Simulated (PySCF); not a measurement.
**NMR shielding calculation, with input and output: C$_{3}$H$_{7}$NO$_{2}$**

The run: NMR shielding calculation of C$_{3}$H$_{7}$NO$_{2}$, SMILES CC(C)[N+](=O)[O-]. Method and program: GIAO PBE0/STO-3G NMR shielding, non-relativistic, gas phase (PySCF 2.14.0).

The geometry comes from this level: PBE0-D3(BJ)/def2-SVP. Figures and captions count atoms from 1; the log counts them from 0 in places.

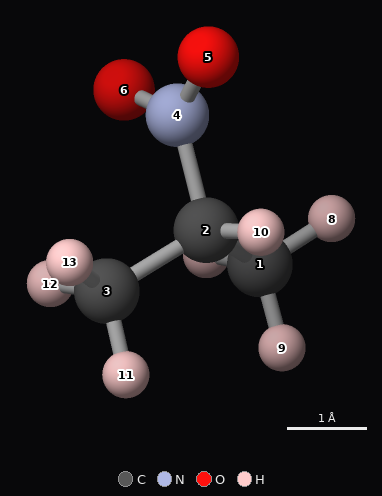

The structure as given in the input (ball-and-stick view, seen at a tilt; atoms are numbered from 1 in the order of the input).

### Input
```
{"job": {"kind": "nmr", "xc": "PBE0", "basis": "STO-3G", "pop": true}, "charge": 0, "multiplicity": 1}
C     -0.884266    -0.696468    -0.532429
C     -0.073310     0.524471    -0.914770
C      1.419875     0.264514    -0.989326
N     -0.303633     1.609335     0.113112
O     -0.672626     2.686401    -0.290226
O     -0.083197     1.324986     1.267775
H     -0.565744    -1.072376     0.449773
H     -1.959023    -0.467110    -0.491036
H     -0.731412    -1.487013    -1.281077
H     -0.440181     0.971664    -1.847896
H      1.623994    -0.488601    -1.763784
H      1.789682    -0.112532    -0.024944
H      1.970657     1.180776    -1.247044
```

The first line tells a small driver script what to run in PySCF; the rest is the geometry in Å.

Launch command:
```bash
OMP_NUM_THREADS=1 python <driver script> task.json out
```

### What the program printed
```
coarse grid: 10832 points
cycle   1  E = -318.8503370653  dE =  1.271e+00  |g| = 9.599e-01  |ddm| = 4.655e+00
cycle   2  E = -318.6352871090  dE =  2.150e-01  |g| = 1.329e+00  |ddm| = 2.715e+00
cycle   3  E = -319.1007084438  dE = -4.654e-01  |g| = 1.276e-01  |ddm| = 1.755e+00
cycle   4  E = -319.0993342606  dE =  1.374e-03  |g| = 1.433e-01  |ddm| = 3.228e-01
cycle   5  E = -319.1048910741  dE = -5.557e-03  |g| = 5.317e-02  |ddm| = 2.313e-01
cycle   6  E = -319.1057730111  dE = -8.819e-04  |g| = 2.987e-03  |ddm| = 6.991e-02
cycle   7  E = -319.1057751287  dE = -2.118e-06  |g| = 8.125e-04  |ddm| = 3.400e-03
final grid: 104640 points
cycle   8  E = -319.0718628307  dE =  4.342e-06  |g| = 8.761e-03  |ddm| = 1.998e-02
cycle   9  E = -319.0718449567  dE =  1.787e-05  |g| = 1.212e-02  |ddm| = 2.390e-02
cycle  10  E = -319.0718826468  dE = -3.769e-05  |g| = 1.673e-03  |ddm| = 1.416e-02
cycle  11  E = -319.0718834725  dE = -8.257e-07  |g| = 4.158e-04  |ddm| = 2.465e-03
cycle  12  E = -319.0718835260  dE = -5.343e-08  |g| = 2.437e-05  |ddm| = 5.338e-04
cycle  13  E = -319.0718835261  dE = -1.514e-10  |g| = 5.913e-06  |ddm| = 3.449e-05
```

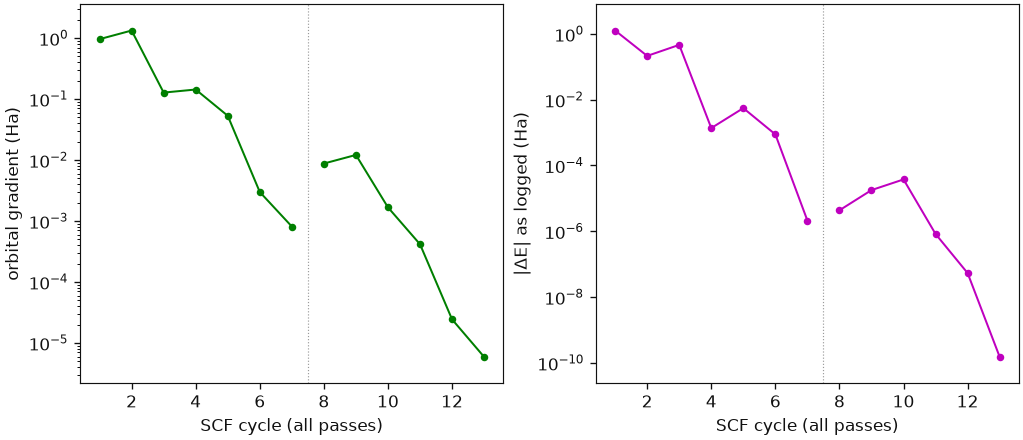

Convergence of the self-consistent field: orbital gradient and size of the energy change against the SCF cycle. The dotted line marks the change from a coarse to the final integration grid. The first 7 cycles use a coarse grid, the final grid takes over at cycle 8, and the field converges after 13 cycles in all.

```
converged SCF energy = -319.0718835261

GIAO shielding tensors (ppm)
atom      isotropic    diamagn.    paramagn.     s11        s22        s33       span
  0 C      212.142     245.448     -33.306    203.622    205.426    227.378     23.756
  1 C      172.219     243.628     -71.409    153.450    158.193    205.014     51.564
  2 C      211.399     244.482     -33.082    202.793    204.085    227.321     24.528
  3 N       96.600     317.171    -220.571     -5.360    120.085    175.073    180.434
  4 O     -256.474     383.910    -640.384   -736.638   -307.623    274.838   1011.476
  5 O     -242.109     386.498    -628.607   -723.987   -310.146    307.805   1031.792
  6 H       30.932      31.271      -0.339     26.050     28.928     37.818     11.769
  7 H       31.311      30.182       1.129     26.257     28.214     39.461     13.204
  8 H       31.320      30.412       0.908     26.436     28.731     38.793     12.357
  9 H       28.865      30.519      -1.654     25.665     26.507     34.421      8.756
 10 H       31.315      29.757       1.558     26.504     28.626     38.816     12.312
 11 H       31.141      30.784       0.358     26.141     29.382     37.901     11.760
 12 H       31.319      29.320       1.999     26.141     28.445     39.371     13.230
```

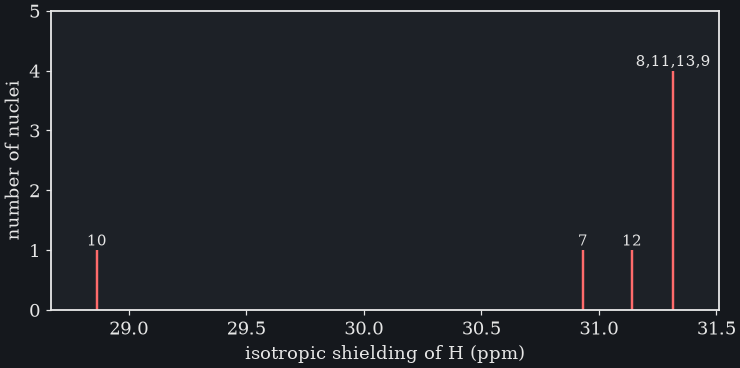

Isotropic shieldings of the hydrogen nuclei in this fixed geometry, labelled by atom number; shielding grows to the right, so chemical shift grows to the left. The least shielded is H10 (28.9 ppm), the most shielded H9 (31.3 ppm).

### Summary

| quantity | value |
| --- | --- |
| outcome | converged |
| total energy | −319.071884 hartree |
| HOMO | −4.39 eV |
| LUMO | 2.18 eV |
| dipole moment | 2.70 D |
| isotropic shielding, C | 172.2 to 212.1 ppm |
| isotropic shielding, N | 96.6 ppm |
| isotropic shielding, O | −256.5 to −242.1 ppm |
| isotropic shielding, H | 28.9 to 31.3 ppm |
| hardware | 1 CPU thread, shared host |
| wall time | 3.1 s |
| peak memory | 0.51 GiB |

Hardware: one thread of Arm Neoverse V1. The machine was shared with other jobs.
